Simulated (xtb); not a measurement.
## Energy and gradient calculation, with input and output: C2H6BFGe (charge +1)

C2H6BFGe, charge +1, multiplicity 2, computed with GFN2-xTB (xtb 6.7.1).

The geometry is that of the parent species in another charge or spin state. The geometry comes from this level: GFN2-xTB.

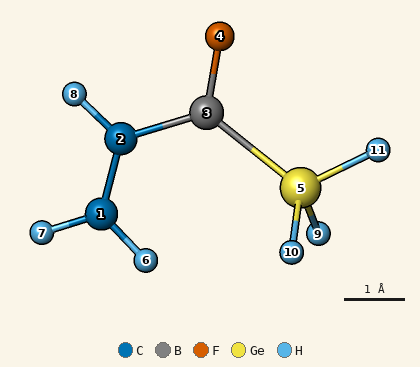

Fig. 1: The structure as given in the input (ball-and-stick view, seen at a tilt; atoms are numbered from 1 in the order of the input). Sticks mark near contacts. Bond lengths as drawn: B–C 1.55 Å, B–F 1.32 Å, B–Ge 2.03 Å, C–C 1.33 Å, C–H 1.08 to 1.09 Å and Ge–H 1.49 to 1.50 Å.

## Input (struc.xyz)
```
11

C     -0.658350     1.595860    -0.638050
C     -0.591460     0.427190    -1.273980
B     -0.008030    -0.847940    -0.618110
F      0.018160    -1.957950    -1.336190
Ge     0.722240    -0.935150     1.271290
H     -0.300220     1.693780     0.377750
H     -1.063110     2.489130    -1.087700
H     -0.962980     0.376240    -2.292120
H     -0.255450    -0.564070     2.342710
H      1.864510    -0.008170     1.549610
H      1.234700    -2.268910     1.704800
```

Run as:
```bash
xtb struc.xyz --gfn 2 --grad --chrg 1 -u 1 > xtb.out 2> xtb.err
```

## The program's output
```
* xtb version 6.7.1
   ID    Z sym.   atoms
    1    6 C      1, 2
    2    5 B      3
    3    9 F      4
    4   32 Ge     5
    5    1 H      6-11

           -------------------------------------------------
          |                Calculation Setup                |
           -------------------------------------------------

          program call               : xtb struc.xyz --gfn 2 --grad --chrg 1 -u 1
          coordinate file            : struc.xyz
          omp threads                :                     1

           -------------------------------------------------
          |                 G F N 2 - x T B                 |
           -------------------------------------------------

      * Hamiltonian:
        H0-scaling (s, p, d)           1.850000    2.230000    2.230000
        zeta-weighting                 0.500000
      * Dispersion:
        s8                             2.700000
        a1                             0.520000
        a2                             5.000000
        s9                             5.000000
      * Repulsion:
        kExp                           1.500000    1.000000
        rExp                           1.000000
      * Coulomb:
        alpha                          2.000000
        third order                    shell-resolved
        anisotropic                    true
        a3                             3.000000
        a5                             4.000000
        cn-shift                       1.200000
        cn-exp                         4.000000
        max-rad                        5.000000

          ...................................................
          :                      SETUP                      :
          :.................................................:
          :  # basis functions                  32          :
          :  # atomic orbitals                  31          :
          :  # shells                           17          :
          :  # electrons                        27          :
          :  max. iterations                   250          :
          :  Hamiltonian                  GFN2-xTB          :
          :  restarted?                      false          :
          :  GBSA solvation                  false          :
          :  PC potential                    false          :
          :  electronic temp.          300.0000000     K    :
          :  accuracy                    1.0000000          :
          :  -> integral cutoff          0.2500000E+02      :
          :  -> integral neglect         0.1000000E-07      :
          :  -> SCF convergence          0.1000000E-05 Eh   :
          :  -> wf. convergence          0.1000000E-03 e    :
          :  Broyden damping             0.4000000          :
          :  net charge                          1          :
          :  unpaired electrons                  1          :
          ...................................................

 iter      E             dE          RMSdq      gap      omega  full diag
   1    -14.3345406 -0.143345E+02  0.893E+00    3.59       0.0  T
   2    -13.8324678  0.502073E+00  0.109E+01    0.57       1.0  T
   3    -14.8279303 -0.995462E+00  0.477E+00    2.98       1.0  T
   4    -14.8508288 -0.228985E-01  0.607E+00    2.53       1.0  T
   5    -14.8533318 -0.250303E-02  0.605E+00    2.50       1.0  T
   6    -14.5677686  0.285563E+00  0.707E+00    1.65       1.0  T
   7    -14.6721557 -0.104387E+00  0.591E+00    1.87       1.0  T
   8    -14.8704649 -0.198309E+00  0.882E-01    2.54       1.0  T
   9    -14.8717634 -0.129849E-02  0.578E-01    2.53       1.0  T
  10    -14.8727914 -0.102808E-02  0.643E-01    2.57       1.0  T
  11    -14.8735583 -0.766833E-03  0.625E-01    2.58       1.0  T
  12    -14.8739073 -0.349063E-03  0.639E-01    2.58       1.0  T
  13    -14.8741178 -0.210492E-03  0.462E-01    2.60       1.0  T
  14    -14.8742917 -0.173864E-03  0.362E-01    2.61       1.0  T
  15    -14.8744755 -0.183821E-03  0.111E-01    2.64       1.0  T
  16    -14.8744865 -0.110038E-04  0.399E-02    2.65       1.0  T
  17    -14.8744848  0.172437E-05  0.418E-02    2.65       1.0  T
  18    -14.8744871 -0.233349E-05  0.133E-02    2.65       2.3  T
  19    -14.8744873 -0.156937E-06  0.573E-03    2.65       5.3  T
  20    -14.8744873 -0.504948E-07  0.155E-03    2.65      19.5  T
  21    -14.8744873 -0.407482E-08  0.125E-04    2.65     240.3  T
  22    -14.8744873 -0.109051E-10  0.110E-04    2.65     274.9  T

   *** convergence criteria satisfied after 22 iterations ***

         #    Occupation            Energy/Eh            Energy/eV
      -------------------------------------------------------------
         1        2.0000           -1.0346092             -28.1532
       ...           ...                  ...                  ...
         8        2.0000           -0.7273543             -19.7923
         9        2.0000           -0.6830448             -18.5866
        10        2.0000           -0.6541276             -17.7997
        11        2.0000           -0.6529019             -17.7664
        12        2.0000           -0.6304225             -17.1547
        13        1.9999           -0.6290167             -17.1164
        14        1.0001           -0.6105432             -16.6137 (HOMO)
        15                         -0.5131695             -13.9641 (LUMO)
        16                         -0.4044201             -11.0048
        17                         -0.3276970              -8.9171
        18                         -0.3018632              -8.2141
        19                         -0.2846168              -7.7448
       ...                                ...                  ...
        31                          1.0508053              28.5939
      -------------------------------------------------------------
                  HL-Gap            0.0973737 Eh            2.6497 eV
             Fermi-level           -0.5907694 Eh          -16.0757 eV

 SCC (total)                   0 d,  0 h,  0 min,  0.006 sec
 SCC setup                      ...        0 min,  0.000 sec (  0.851%)
 Dispersion                     ...        0 min,  0.000 sec (  0.630%)
 classical contributions        ...        0 min,  0.000 sec (  0.093%)
 integral evaluation            ...        0 min,  0.001 sec (  9.376%)
 iterations                     ...        0 min,  0.004 sec ( 68.915%)
 molecular gradient             ...        0 min,  0.001 sec ( 18.519%)
 printout                       ...        0 min,  0.000 sec (  1.457%)

         :::::::::::::::::::::::::::::::::::::::::::::::::::::
         ::                     SUMMARY                     ::
         :::::::::::::::::::::::::::::::::::::::::::::::::::::
         :: total energy             -14.717672219836 Eh    ::
         :: gradient norm              0.077449428983 Eh/a0 ::
         :: HOMO-LUMO gap              2.649674501606 eV    ::
         ::.................................................::
         :: SCC energy               -14.874479668409 Eh    ::
         :: -> isotropic ES            0.119136637919 Eh    ::
         :: -> anisotropic ES         -0.010327011581 Eh    ::
         :: -> anisotropic XC          0.006905189083 Eh    ::
         :: -> dispersion             -0.004776007095 Eh    ::
         :: repulsion energy           0.156807448574 Eh    ::
         :: add. restraining           0.000000000000 Eh    ::
         :: total charge               1.000000000000 e     ::
         :::::::::::::::::::::::::::::::::::::::::::::::::::::

           -------------------------------------------------
          |                Property Printout                |
           -------------------------------------------------

    * Orbital Energies and Occupations

         #    Occupation            Energy/Eh            Energy/eV
      -------------------------------------------------------------
         1        2.0000           -1.0346092             -28.1532
         2        2.0000           -0.8456961             -23.0126
         3        2.0000           -0.8389131             -22.8280
         4        2.0000           -0.7798103             -21.2197
         5        2.0000           -0.7575413             -20.6137
         6        2.0000           -0.7421297             -20.1944
         7        2.0000           -0.7376422             -20.0723
         8        2.0000           -0.7273543             -19.7923
         9        2.0000           -0.6830448             -18.5866
        10        2.0000           -0.6541276             -17.7997
        11        2.0000           -0.6529019             -17.7664
        12        2.0000           -0.6304225             -17.1547
        13        1.9999           -0.6290167             -17.1164
        14        1.0001           -0.6105432             -16.6137 (HOMO)
        15                         -0.5131695             -13.9641 (LUMO)
        16                         -0.4044201             -11.0048
        17                         -0.3276970              -8.9171
        18                         -0.3018632              -8.2141
        19                         -0.2846168              -7.7448
        20                         -0.1807611              -4.9188
        21                         -0.1625527              -4.4233
        22                         -0.0820620              -2.2330
        23                         -0.0413509              -1.1252
        24                         -0.0328409              -0.8936
        25                          0.0531899               1.4474
       ...                                ...                  ...
        31                          1.0508053              28.5939
      -------------------------------------------------------------
                  HL-Gap            0.0973737 Eh            2.6497 eV
             Fermi-level           -0.5907694 Eh          -16.0757 eV

     #   Z          covCN         q      C6AA      α(0)
     1   6          2.836    -0.035    28.861     8.804
     2   6          2.809    -0.077    29.906     8.960
     3   5          2.579     0.418    16.172     6.856
     4   9          0.725    -0.122    10.467     3.821
     5  32          3.770     0.090   169.941    23.399
     6   1          0.925     0.137     1.485     1.906
     7   1          0.926     0.157     1.343     1.812
     8   1          0.925     0.168     1.278     1.768
     9   1          0.938     0.080     1.975     2.197
    10   1          0.938     0.080     1.974     2.197
    11   1          0.939     0.104     1.745     2.065

 Mol. C6AA /au·bohr⁶  :       1485.471222
 Mol. C8AA /au·bohr⁸  :      61267.897007
 Mol. α(0) /au        :         63.784363

Wiberg/Mayer (AO) data.
largest (>0.10) Wiberg bond orders for each atom

 ---------------------------------------------------------------------------
     #   Z sym  total        # sym  WBO       # sym  WBO       # sym  WBO
 ---------------------------------------------------------------------------
     1   6      3.948 --     2      1.899     6      0.919     7      0.919
                             3      0.108
     2   6      3.963 --     1      1.899     3      1.079     8      0.877
     3   5      3.233 --     4      1.268     2      1.079     5      0.589
                             1      0.108
     4   9      1.425 --     3      1.268
     5  32      3.264 --     9      0.830    10      0.830    11      0.824
                             3      0.589
     6   1      0.981 --     1      0.919
     7   1      0.971 --     1      0.919
     8   1      0.968 --     2      0.877
     9   1      0.992 --     5      0.830
    10   1      0.992 --     5      0.830
    11   1      0.983 --     5      0.824
 ---------------------------------------------------------------------------

Topologies differ in total number of bonds
Writing topology from bond orders to xtbtopo.mol

molecular dipole:
                 x           y           z       tot (Debye)
 q only:        0.030       0.219       0.236
   full:       -0.067      -0.007      -0.182       0.494
molecular quadrupole (traceless):
                xx          xy          yy          xz          yz          zz
 q only:       -3.828      -4.421       1.354       5.113      -6.011       2.474
  q+dip:       -4.507      -5.039       3.578       4.700      -5.616       0.930
   full:       -2.938      -4.085       1.657       4.126      -5.856       1.281

           -------------------------------------------------
          | TOTAL ENERGY              -14.717672219836 Eh   |
          | GRADIENT NORM               0.077449428983 Eh/α |
          | HOMO-LUMO GAP               2.649674501606 eV   |
           -------------------------------------------------

------------------------------------------------------------------------
------------------------------------------------------------------------
 total:
 *  cpu-time:     0 d,  0 h,  0 min,  0.013 sec
 * ratio c/w:     1.000 speedup
 SCF:
 *  cpu-time:     0 d,  0 h,  0 min,  0.006 sec
 * ratio c/w:     1.000 speedup
```

## Standard error
```
normal termination of xtb
```

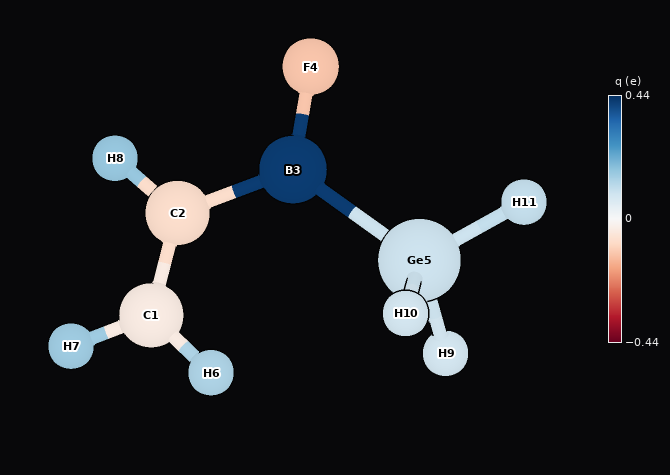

Fig. 2: Mulliken charges, as the colour of each atom (ball-and-stick view, seen at a tilt; atoms are numbered from 1 in the order of the input). By element: C −0.08 to −0.03, B +0.42, F −0.12, Ge +0.09 and H +0.08 to +0.17 e.

## Key numbers

| quantity | value |
| --- | --- |
| outcome | converged |
| electrons treated | 27 |
| total energy | −14.717672 hartree |
| dispersion energy | −0.004776 hartree |
| basis functions | 32 |
| largest force | 2.895 eV/Å |
| hardware | 1 thread of Arm Neoverse V2, 128 GiB of memory available, shared host |
| peak memory | 0.071 GiB |
